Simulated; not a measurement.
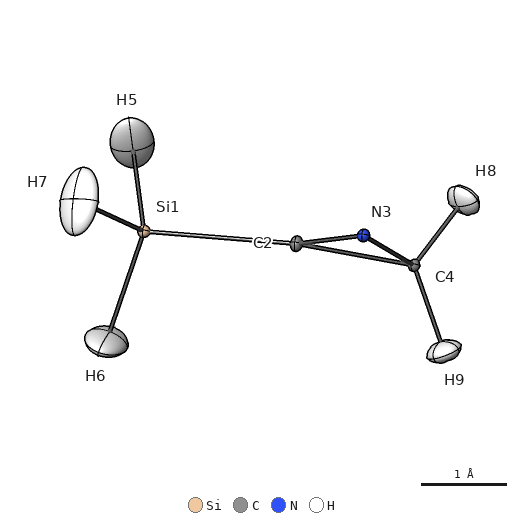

Displacement ellipsoids at the 50 % level, from the internal vibrations of the free molecule (harmonic, no overall translation or rotation; no half-axis is drawn under 0.075 Å). Vibrations computed with RKS PBE0-D4/def2-TZVP. Temperature: 100 K.

List U_eq and the three principal root-mean-square amplitudes for each kind of atom.

```
  atom  U_eq (Å²)   rms amplitudes (Å)
   Si1    0.00035  0.012, 0.016, 0.026
    C2     0.0026  0.031, 0.055, 0.062
    N3     0.0018  0.028, 0.045, 0.051
    C4     0.0017  0.030, 0.043, 0.048
H5, H6     0.0364  0.086, 0.168, 0.271
    H7     0.0361  0.086, 0.170, 0.268
H8, H9     0.0155  0.079, 0.133, 0.150
```

Timing: a run of the PBE0-D4/def2-TZVP vibrational analysis behind this (9 atoms in its input) took 68 s of wall time on 2 threads of Intel Xeon 6975P-C. The host was shared with other jobs. The program was a development build.
